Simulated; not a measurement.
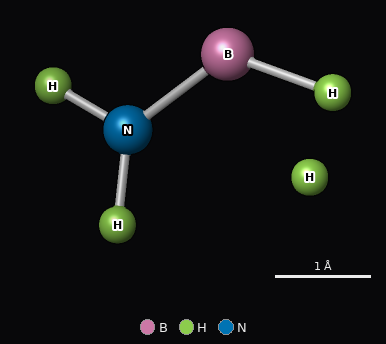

The input geometry (ball-and-stick view, seen at a tilt).

BNH4: molecular dynamics (part 1 of 3)

BNH4, computed with RKS CAM-B3LYP-D4/def2-SVPD.

It belongs to a series of runs on one base structure; here: dynamics from the highest image of the converged band.

## Output
```
Engine: dft, x86_64-unknown-linux-gnu
Functional definition: CAM-B3LYP
  parameter alpha = 0.19
  parameter beta = 0.46
  parameter omega = 0.33/bohr
  parameter ac = 0.81
  exchange = (1 - alpha - beta)*b88_x + beta*b88_x_sr(omega) + alpha*exact_x + beta*exact_x_lr(omega)
  correlation = (1 - ac)*vwn5_c + ac*lyp_c
590 factors; their error is unknown
308 factors; integrals over basis functions are off by at most 1.4e-6 eV
mean field evaluation 1: about -2221.7977 eV, gradient 4.2e1 eV
mean field evaluation 2: about -2220.5054 eV, gradient 4.9e1 eV
mean field evaluation 4: about -2225.4841 eV, gradient 1.2e0 eV
mean field evaluation 8: about -2225.4773 eV, gradient 1.6e-1 eV
mean field evaluation 16: about -2225.4774 eV, gradient 2.1e-5 eV
mean field -2225.47739440 eV, -81.7847857615 hartree, gradient 2.1e-5 eV, S^2 0.000000; 0 other end points of the search recorded, 0 dependent functions left out
the calculation of the forces begins
reference -2225.47749968 eV, -81.7847896304 hartree; 8, 8 occupied and 64, 64 virtual orbitals, 590 factors
md step     0: t =     0.00 fs  T =   100.0 K  F+E_penalty+E_count = -2225.52561736 eV  E_kin = 0.051704 eV  conserved = -2225.47391336 eV  (27 SCF iters)
these checks for a lower state are left out or cut short: starts, cluster_reference, orbital_swaps, neighbouring_geometries, increment
590 factors; their error is unknown
308 factors; integrals over basis functions are off by at most 1.4e-6 eV
mean field -2225.47622943 eV, -81.7847429496 hartree, gradient 1.1e-5 eV, S^2 0.000000; 0 other end points of the search recorded, 0 dependent functions left out
the calculation of the forces begins
reference -2225.47633482 eV, -81.7847468228 hartree; 8, 8 occupied and 64, 64 virtual orbitals, 590 factors
md step     1: t =     0.50 fs  T =    98.2 K  F+E_penalty+E_count = -2225.52463657 eV  E_kin = 0.050749 eV  conserved = -2225.47388783 eV  (32 SCF iters)
[... from here on the SCF iterations and repeated set-up lines of each step are left out, up to the last step ...]
md step     2: t =     1.00 fs  T =    93.1 K  F+E_penalty+E_count = -2225.52198324 eV  E_kin = 0.048136 eV  conserved = -2225.47384707 eV  (31 SCF iters)
md step     3: t =     1.50 fs  T =    86.0 K  F+E_penalty+E_count = -2225.51826289 eV  E_kin = 0.044462 eV  conserved = -2225.47380127 eV  (31 SCF iters)
md step     4: t =     2.00 fs  T =    78.2 K  F+E_penalty+E_count = -2225.51417248 eV  E_kin = 0.040412 eV  conserved = -2225.47376093 eV  (32 SCF iters)
md step     5: t =     2.50 fs  T =    70.8 K  F+E_penalty+E_count = -2225.51033208 eV  E_kin = 0.036598 eV  conserved = -2225.47373364 eV  (32 SCF iters)
md step     6: t =     3.00 fs  T =    64.7 K  F+E_penalty+E_count = -2225.50716323 eV  E_kin = 0.033441 eV  conserved = -2225.47372185 eV  (32 SCF iters)
md step     7: t =     3.50 fs  T =    60.2 K  F+E_penalty+E_count = -2225.50484845 eV  E_kin = 0.031126 eV  conserved = -2225.47372245 eV  (32 SCF iters)
md step     8: t =     4.00 fs  T =    57.3 K  F+E_penalty+E_count = -2225.50337889 eV  E_kin = 0.029651 eV  conserved = -2225.47372819 eV  (32 SCF iters)
md step     9: t =     4.50 fs  T =    56.0 K  F+E_penalty+E_count = -2225.50266721 eV  E_kin = 0.028937 eV  conserved = -2225.47373058 eV  (32 SCF iters)
md step    10: t =     5.00 fs  T =    56.0 K  F+E_penalty+E_count = -2225.50267886 eV  E_kin = 0.028955 eV  conserved = -2225.47372365 eV  (33 SCF iters)
md step    11: t =     5.50 fs  T =    57.7 K  F+E_penalty+E_count = -2225.50352383 eV  E_kin = 0.029817 eV  conserved = -2225.47370687 eV  (33 SCF iters)
md step    12: t =     6.00 fs  T =    61.5 K  F+E_penalty+E_count = -2225.50546323 eV  E_kin = 0.031777 eV  conserved = -2225.47368581 eV  (34 SCF iters)
md step    13: t =     6.50 fs  T =    68.0 K  F+E_penalty+E_count = -2225.50882241 eV  E_kin = 0.035153 eV  conserved = -2225.47366945 eV  (32 SCF iters)
md step    14: t =     7.00 fs  T =    77.7 K  F+E_penalty+E_count = -2225.51385292 eV  E_kin = 0.040188 eV  conserved = -2225.47366509 eV  (32 SCF iters)
md step    15: t =     7.50 fs  T =    90.8 K  F+E_penalty+E_count = -2225.52062136 eV  E_kin = 0.046948 eV  conserved = -2225.47367357 eV  (33 SCF iters)
md step    16: t =     8.00 fs  T =   107.0 K  F+E_penalty+E_count = -2225.52899753 eV  E_kin = 0.055310 eV  conserved = -2225.47368779 eV  (27 SCF iters)
md step    17: t =     8.50 fs  T =   125.8 K  F+E_penalty+E_count = -2225.53876435 eV  E_kin = 0.065069 eV  conserved = -2225.47369546 eV  (33 SCF iters)
md step    18: t =     9.00 fs  T =   147.2 K  F+E_penalty+E_count = -2225.54980808 eV  E_kin = 0.076124 eV  conserved = -2225.47368429 eV  (33 SCF iters)
md step    19: t =     9.50 fs  T =   171.5 K  F+E_penalty+E_count = -2225.56231007 eV  E_kin = 0.088663 eV  conserved = -2225.47364658 eV  (33 SCF iters)
md step    20: t =    10.00 fs  T =   199.8 K  F+E_penalty+E_count = -2225.57686898 eV  E_kin = 0.103288 eV  conserved = -2225.47358097 eV  (33 SCF iters)
md step    21: t =    10.50 fs  T =   234.1 K  F+E_penalty+E_count = -2225.59452533 eV  E_kin = 0.121034 eV  conserved = -2225.47349125 eV  (33 SCF iters)
md step    22: t =    11.00 fs  T =   277.2 K  F+E_penalty+E_count = -2225.61670632 eV  E_kin = 0.143323 eV  conserved = -2225.47338337 eV  (32 SCF iters)
md step    23: t =    11.50 fs  T =   332.4 K  F+E_penalty+E_count = -2225.64513724 eV  E_kin = 0.171875 eV  conserved = -2225.47326255 eV  (33 SCF iters)
md step    24: t =    12.00 fs  T =   403.5 K  F+E_penalty+E_count = -2225.68176707 eV  E_kin = 0.208646 eV  conserved = -2225.47312113 eV  (32 SCF iters, 3 dispersion substeps)
md step    25: t =    12.50 fs  T =   494.7 K  F+E_penalty+E_count = -2225.72875863 eV  E_kin = 0.255797 eV  conserved = -2225.47296129 eV  (32 SCF iters, 3 dispersion substeps)
md step    26: t =    13.00 fs  T =   610.8 K  F+E_penalty+E_count = -2225.78858173 eV  E_kin = 0.315804 eV  conserved = -2225.47277791 eV  (32 SCF iters, 3 dispersion substeps)
md step    27: t =    13.50 fs  T =   757.6 K  F+E_penalty+E_count = -2225.86426097 eV  E_kin = 0.391692 eV  conserved = -2225.47256865 eV  (31 SCF iters, 3 dispersion substeps)
md step    28: t =    14.00 fs  T =   942.4 K  F+E_penalty+E_count = -2225.95958446 eV  E_kin = 0.487242 eV  conserved = -2225.47234205 eV  (31 SCF iters, 3 dispersion substeps)
md step    29: t =    14.50 fs  T =  1173.5 K  F+E_penalty+E_count = -2226.07888182 eV  E_kin = 0.606754 eV  conserved = -2225.47212811 eV  (31 SCF iters, 3 dispersion substeps)
md step    30: t =    15.00 fs  T =  1459.0 K  F+E_penalty+E_count = -2226.22634520 eV  E_kin = 0.754358 eV  conserved = -2225.47198769 eV  (32 SCF iters, 3 dispersion substeps)
md step    31: t =    15.50 fs  T =  1804.7 K  F+E_penalty+E_count = -2226.40508911 eV  E_kin = 0.933077 eV  conserved = -2225.47201188 eV  (31 SCF iters, 3 dispersion substeps)
md step    32: t =    16.00 fs  T =  2212.0 K  F+E_penalty+E_count = -2226.61600560 eV  E_kin = 1.143692 eV  conserved = -2225.47231376 eV  (31 SCF iters, 3 dispersion substeps)
md step    33: t =    16.50 fs  T =  2675.5 K  F+E_penalty+E_count = -2226.85635484 eV  E_kin = 1.383353 eV  conserved = -2225.47300232 eV  (27 SCF iters, 3 dispersion substeps)
md step    34: t =    17.00 fs  T =  3180.1 K  F+E_penalty+E_count = -2227.11836116 eV  E_kin = 1.644233 eV  conserved = -2225.47412777 eV  (30 SCF iters, 3 dispersion substeps)
md step    35: t =    17.50 fs  T =  3699.9 K  F+E_penalty+E_count = -2227.38860916 eV  E_kin = 1.912995 eV  conserved = -2225.47561369 eV  (30 SCF iters, 3 dispersion substeps)
md step    36: t =    18.00 fs  T =  4200.8 K  F+E_penalty+E_count = -2227.64919382 eV  E_kin = 2.171975 eV  conserved = -2225.47721879 eV  (31 SCF iters, 3 dispersion substeps)
md step    37: t =    18.50 fs  T =  4646.6 K  F+E_penalty+E_count = -2227.88107719 eV  E_kin = 2.402491 eV  conserved = -2225.47858649 eV  (29 SCF iters, 3 dispersion substeps)
md step    38: t =    19.00 fs  T =  5008.4 K  F+E_penalty+E_count = -2228.06891607 eV  E_kin = 2.589527 eV  conserved = -2225.47938899 eV  (31 SCF iters, 3 dispersion substeps)
md step    39: t =    19.50 fs  T =  5272.1 K  F+E_penalty+E_count = -2228.20536167 eV  E_kin = 2.725861 eV  conserved = -2225.47950060 eV  (30 SCF iters, 3 dispersion substeps)
md step    40: t =    20.00 fs  T =  5441.4 K  F+E_penalty+E_count = -2228.29251334 eV  E_kin = 2.813434 eV  conserved = -2225.47907923 eV  (29 SCF iters, 3 dispersion substeps)
md step    41: t =    20.50 fs  T =  5533.4 K  F+E_penalty+E_count = -2228.33947917 eV  E_kin = 2.860992 eV  conserved = -2225.47848725 eV  (28 SCF iters, 3 dispersion substeps)
md step    42: t =    21.00 fs  T =  5568.0 K  F+E_penalty+E_count = -2228.35696777 eV  E_kin = 2.878893 eV  conserved = -2225.47807506 eV  (29 SCF iters, 3 dispersion substeps)
md step    43: t =    21.50 fs  T =  5557.1 K  F+E_penalty+E_count = -2228.35116684 eV  E_kin = 2.873229 eV  conserved = -2225.47793821 eV  (29 SCF iters, 3 dispersion substeps)
md step    44: t =    22.00 fs  T =  5501.6 K  F+E_penalty+E_count = -2228.32244961 eV  E_kin = 2.844526 eV  conserved = -2225.47792388 eV  (29 SCF iters, 3 dispersion substeps)
md step    45: t =    22.50 fs  T =  5400.3 K  F+E_penalty+E_count = -2228.27003787 eV  E_kin = 2.792158 eV  conserved = -2225.47787974 eV  (28 SCF iters, 3 dispersion substeps)
md step    46: t =    23.00 fs  T =  5253.4 K  F+E_penalty+E_count = -2228.19387347 eV  E_kin = 2.716204 eV  conserved = -2225.47766940 eV  (29 SCF iters, 3 dispersion substeps)
md step    47: t =    23.50 fs  T =  5064.7 K  F+E_penalty+E_count = -2228.09592060 eV  E_kin = 2.618668 eV  conserved = -2225.47725303 eV  (28 SCF iters, 3 dispersion substeps)
md step    48: t =    24.00 fs  T =  4843.8 K  F+E_penalty+E_count = -2227.98114175 eV  E_kin = 2.504456 eV  conserved = -2225.47668587 eV  (28 SCF iters, 3 dispersion substeps)
md step    49: t =    24.50 fs  T =  4604.9 K  F+E_penalty+E_count = -2227.85697487 eV  E_kin = 2.380913 eV  conserved = -2225.47606156 eV  (29 SCF iters, 3 dispersion substeps)
md step    50: t =    25.00 fs  T =  4364.4 K  F+E_penalty+E_count = -2227.73202527 eV  E_kin = 2.256556 eV  conserved = -2225.47546955 eV  (29 SCF iters, 3 dispersion substeps)
md step    51: t =    25.50 fs  T =  4138.4 K  F+E_penalty+E_count = -2227.61471490 eV  E_kin = 2.139742 eV  conserved = -2225.47497314 eV  (29 SCF iters, 3 dispersion substeps)
md step    52: t =    26.00 fs  T =  3941.0 K  F+E_penalty+E_count = -2227.51227080 eV  E_kin = 2.037665 eV  conserved = -2225.47460628 eV  (25 SCF iters, 3 dispersion substeps)
md step    53: t =    26.50 fs  T =  3782.6 K  F+E_penalty+E_count = -2227.43015072 eV  E_kin = 1.955772 eV  conserved = -2225.47437894 eV  (29 SCF iters, 3 dispersion substeps)
md step    54: t =    27.00 fs  T =  3670.0 K  F+E_penalty+E_count = -2227.37184800 eV  E_kin = 1.897561 eV  conserved = -2225.47428698 eV  (29 SCF iters, 3 dispersion substeps)
md step    55: t =    27.50 fs  T =  3606.3 K  F+E_penalty+E_count = -2227.33894125 eV  E_kin = 1.864620 eV  conserved = -2225.47432150 eV  (29 SCF iters, 3 dispersion substeps)
md step    56: t =    28.00 fs  T =  3591.1 K  F+E_penalty+E_count = -2227.33123753 eV  E_kin = 1.856761 eV  conserved = -2225.47447610 eV  (29 SCF iters, 3 dispersion substeps)
md step    57: t =    28.50 fs  T =  3620.9 K  F+E_penalty+E_count = -2227.34688802 eV  E_kin = 1.872139 eV  conserved = -2225.47474880 eV  (29 SCF iters, 3 dispersion substeps)
md step    58: t =    29.00 fs  T =  3688.9 K  F+E_penalty+E_count = -2227.38242712 eV  E_kin = 1.907287 eV  conserved = -2225.47514059 eV  (29 SCF iters, 3 dispersion substeps)
md step    59: t =    29.50 fs  T =  3785.2 K  F+E_penalty+E_count = -2227.43274613 eV  E_kin = 1.957093 eV  conserved = -2225.47565311 eV  (29 SCF iters, 3 dispersion substeps)
md step    60: t =    30.00 fs  T =  3896.6 K  F+E_penalty+E_count = -2227.49099826 eV  E_kin = 2.014710 eV  conserved = -2225.47628830 eV  (30 SCF iters, 3 dispersion substeps)
md step    61: t =    30.50 fs  T =  4005.8 K  F+E_penalty+E_count = -2227.54822424 eV  E_kin = 2.071180 eV  conserved = -2225.47704430 eV  (29 SCF iters, 3 dispersion substeps)
md step    62: t =    31.00 fs  T =  4092.1 K  F+E_penalty+E_count = -2227.59366708 eV  E_kin = 2.115802 eV  conserved = -2225.47786486 eV  (29 SCF iters, 3 dispersion substeps)
md step    63: t =    31.50 fs  T =  4139.6 K  F+E_penalty+E_count = -2227.61907213 eV  E_kin = 2.140346 eV  conserved = -2225.47872614 eV  (31 SCF iters, 3 dispersion substeps)
md step    64: t =    32.00 fs  T =  4131.8 K  F+E_penalty+E_count = -2227.61605020 eV  E_kin = 2.136307 eV  conserved = -2225.47974311 eV  (31 SCF iters, 3 dispersion substeps)
md step    65: t =    32.50 fs  T =  4045.1 K  F+E_penalty+E_count = -2227.57231349 eV  E_kin = 2.091474 eV  conserved = -2225.48083956 eV  (32 SCF iters, 3 dispersion substeps)
md step    66: t =    33.00 fs  T =  3859.0 K  F+E_penalty+E_count = -2227.47696602 eV  E_kin = 1.995268 eV  conserved = -2225.48169820 eV  (32 SCF iters, 3 dispersion substeps)
md step    67: t =    33.50 fs  T =  3569.2 K  F+E_penalty+E_count = -2227.32674497 eV  E_kin = 1.845416 eV  conserved = -2225.48132923 eV  (32 SCF iters, 3 dispersion substeps)
md step    68: t =    34.00 fs  T =  3216.7 K  F+E_penalty+E_count = -2227.14117220 eV  E_kin = 1.663156 eV  conserved = -2225.47801591 eV  (30 SCF iters, 3 dispersion substeps)
md step    69: t =    34.50 fs  T =  2928.2 K  F+E_penalty+E_count = -2226.98515560 eV  E_kin = 1.514006 eV  conserved = -2225.47114972 eV  (26 SCF iters, 3 dispersion substeps)
md step    70: t =    35.00 fs  T =  2910.1 K  F+E_penalty+E_count = -2226.96956751 eV  E_kin = 1.504617 eV  conserved = -2225.46495025 eV  (30 SCF iters, 3 dispersion substeps)
md step    71: t =    35.50 fs  T =  3321.3 K  F+E_penalty+E_count = -2227.18428352 eV  E_kin = 1.717264 eV  conserved = -2225.46701981 eV  (29 SCF iters, 3 dispersion substeps)
md step    72: t =    36.00 fs  T =  4097.4 K  F+E_penalty+E_count = -2227.59631095 eV  E_kin = 2.118523 eV  conserved = -2225.47778772 eV  (27 SCF iters, 3 dispersion substeps)
md step    73: t =    36.50 fs  T =  4951.0 K  F+E_penalty+E_count = -2228.04821028 eV  E_kin = 2.559871 eV  conserved = -2225.48833960 eV  (27 SCF iters, 3 dispersion substeps)
md step    74: t =    37.00 fs  T =  5581.2 K  F+E_penalty+E_count = -2228.37787156 eV  E_kin = 2.885698 eV  conserved = -2225.49217398 eV  (27 SCF iters, 3 dispersion substeps)
md step    75: t =    37.50 fs  T =  5845.1 K  F+E_penalty+E_count = -2228.51224276 eV  E_kin = 3.022145 eV  conserved = -2225.49009799 eV  (28 SCF iters, 3 dispersion substeps)
md step    76: t =    38.00 fs  T =  5760.6 K  F+E_penalty+E_count = -2228.46411256 eV  E_kin = 2.978482 eV  conserved = -2225.48563055 eV  (29 SCF iters, 3 dispersion substeps)
md step    77: t =    38.50 fs  T =  5425.8 K  F+E_penalty+E_count = -2228.28656350 eV  E_kin = 2.805346 eV  conserved = -2225.48121785 eV  (29 SCF iters, 3 dispersion substeps)
md step    78: t =    39.00 fs  T =  4951.2 K  F+E_penalty+E_count = -2228.03791641 eV  E_kin = 2.559961 eV  conserved = -2225.47795551 eV  (30 SCF iters, 3 dispersion substeps)
md step    79: t =    39.50 fs  T =  4411.4 K  F+E_penalty+E_count = -2227.75655693 eV  E_kin = 2.280891 eV  conserved = -2225.47566555 eV  (30 SCF iters, 3 dispersion substeps)
md step    80: t =    40.00 fs  T =  3863.9 K  F+E_penalty+E_count = -2227.47197044 eV  E_kin = 1.997775 eV  conserved = -2225.47419541 eV  (31 SCF iters, 3 dispersion substeps)
md step    81: t =    40.50 fs  T =  3350.7 K  F+E_penalty+E_count = -2227.20580179 eV  E_kin = 1.732425 eV  conserved = -2225.47337684 eV  (31 SCF iters, 3 dispersion substeps)
md step    82: t =    41.00 fs  T =  2893.4 K  F+E_penalty+E_count = -2226.96900545 eV  E_kin = 1.496017 eV  conserved = -2225.47298895 eV  (30 SCF iters, 3 dispersion substeps)
md step    83: t =    41.50 fs  T =  2501.6 K  F+E_penalty+E_count = -2226.76633193 eV  E_kin = 1.293435 eV  conserved = -2225.47289648 eV  (31 SCF iters, 3 dispersion substeps)
md step    84: t =    42.00 fs  T =  2176.6 K  F+E_penalty+E_count = -2226.59837132 eV  E_kin = 1.125374 eV  conserved = -2225.47299761 eV  (32 SCF iters, 3 dispersion substeps)
md step    85: t =    42.50 fs  T =  1914.3 K  F+E_penalty+E_count = -2226.46298993 eV  E_kin = 0.989793 eV  conserved = -2225.47319727 eV  (31 SCF iters, 3 dispersion substeps)
md step    86: t =    43.00 fs  T =  1708.4 K  F+E_penalty+E_count = -2226.35671491 eV  E_kin = 0.883318 eV  conserved = -2225.47339690 eV  (31 SCF iters, 3 dispersion substeps)
md step    87: t =    43.50 fs  T =  1552.5 K  F+E_penalty+E_count = -2226.27620270 eV  E_kin = 0.802703 eV  conserved = -2225.47349958 eV  (27 SCF iters, 3 dispersion substeps)
md step    88: t =    44.00 fs  T =  1443.3 K  F+E_penalty+E_count = -2226.21968926 eV  E_kin = 0.746262 eV  conserved = -2225.47342775 eV  (30 SCF iters, 3 dispersion substeps)
md step    89: t =    44.50 fs  T =  1382.8 K  F+E_penalty+E_count = -2226.18812217 eV  E_kin = 0.714968 eV  conserved = -2225.47315389 eV  (30 SCF iters, 3 dispersion substeps)
md step    90: t =    45.00 fs  T =  1378.6 K  F+E_penalty+E_count = -2226.18551943 eV  E_kin = 0.712789 eV  conserved = -2225.47273066 eV  (32 SCF iters, 3 dispersion substeps)
md step    91: t =    45.50 fs  T =  1442.5 K  F+E_penalty+E_count = -2226.21813585 eV  E_kin = 0.745840 eV  conserved = -2225.47229631 eV  (31 SCF iters, 3 dispersion substeps)
md step    92: t =    46.00 fs  T =  1586.7 K  F+E_penalty+E_count = -2226.29241954 eV  E_kin = 0.820393 eV  conserved = -2225.47202651 eV  (31 SCF iters, 3 dispersion substeps)
md step    93: t =    46.50 fs  T =  1818.9 K  F+E_penalty+E_count = -2226.41249163 eV  E_kin = 0.940449 eV  conserved = -2225.47204271 eV  (31 SCF iters, 3 dispersion substeps)
md step    94: t =    47.00 fs  T =  2139.3 K  F+E_penalty+E_count = -2226.57844981 eV  E_kin = 1.106111 eV  conserved = -2225.47233875 eV  (29 SCF iters, 3 dispersion substeps)
md step    95: t =    47.50 fs  T =  2540.8 K  F+E_penalty+E_count = -2226.78649204 eV  E_kin = 1.313699 eV  conserved = -2225.47279347 eV  (29 SCF iters, 3 dispersion substeps)
```

Cost: the CAM-B3LYP-D4/def2-SVPD dynamics run behind this (6 atoms in its input) needed 64 s of wall time on 2 threads of AMD EPYC 9R45 (Zen 5), with a peak memory of 0.15 GiB. Launch command: `dft run input.yaml --threads 2 --pin off --max-ram 3072MiB --backend cpu --events-out ev --progress --plain --runs-dir out`. The host was shared, and the program was a development build.
